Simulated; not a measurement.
**[PO3]− (metaphosphate (po31-) (8ci,9ci)): the energy, rung by rung**

[PO3]−: 4 atoms, total charge -1, spin state singlet. SMILES: `O=P(=O)[O-]`. Geometry: relaxed at GFN2-xTB.

```xyz
4

O     0.5800   -0.4194   -1.2974
P     0.0003    0.0005   -0.0001
O    -1.0570    1.0378    0.0380
O     0.4767   -0.6188    1.2595
```

Quantity: the energy change with the O1–P2 bond stretched from 1.482 to 1.852 Å, in eV. The values are calculated.

```
                      level                    kind  program  value (eV)  less CCSDT/STO-3G  CPU time (all runs)
  SVWN5/STO-3G (restricted)                     LDA  unnamed        0.39              +0.30                1.8 s
 revPBE/STO-3G (restricted)                     GGA  unnamed        0.04              -0.05                2.7 s
 r2SCAN/STO-3G (restricted)                meta-GGA  unnamed        0.33              +0.24                6.5 s
   PBE0/STO-3G (restricted)           global hybrid  unnamed        0.47              +0.38                2.6 s
wB97M-V/STO-3G (restricted)  range-separated hybrid  unnamed        0.55              +0.46                 44 s
 B2PLYP/STO-3G (restricted)           double hybrid  unnamed        0.37              +0.28                3.8 s
RPA@PBE/STO-3G (restricted)                     RPA  unnamed       -0.18              -0.27                4.3 s
    MP2/STO-3G (restricted)     perturbation theory  unnamed        0.50              +0.41               0.42 s
  CCSDT/STO-3G (restricted)   coupled cluster or CI  unnamed        0.09               0.00                1.5 s
 CCSDTQ/STO-3G (restricted)   coupled cluster or CI  unnamed        0.09               0.00                 49 s
```

Differences are taken from CCSDT/STO-3G (restricted) for orientation; it has basis-set and higher-order errors of its own. Its T1 diagnostic reaches 0.040, a sign that one reference may not serve. Sets without diffuse functions describe the anion poorly. The first shape isn't each level's own minimum. The values span -0.18 to 0.55 eV. All rows use very small basis sets, so none should be taken for the real molecule's value. Times are those of the runs behind each value, whatever else they computed, on shared processors: orders of magnitude only.

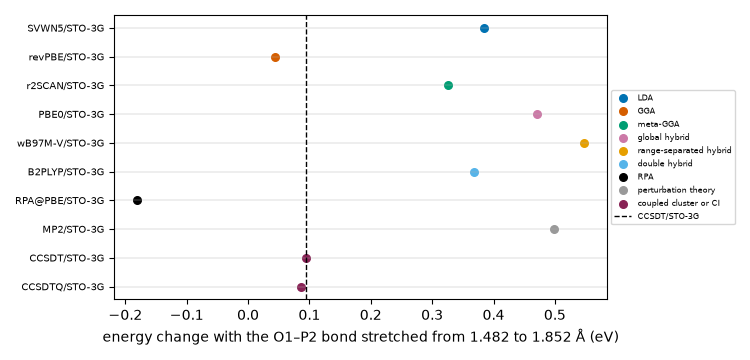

The values of the table, level by level.

Time and hardware: 20 timed runs behind this (inputs of 4 atoms) needed 0.2 to 27 s of wall time each (median 1.6 s), on one thread of Arm Neoverse V1. Launch command of the longest: `dft run in.yaml --threads 1 --pin off --max-ram 2610MiB --events-out events.jsonl --progress --plain --runs-dir runs`. The hosts were shared with other jobs. The program was a development build.
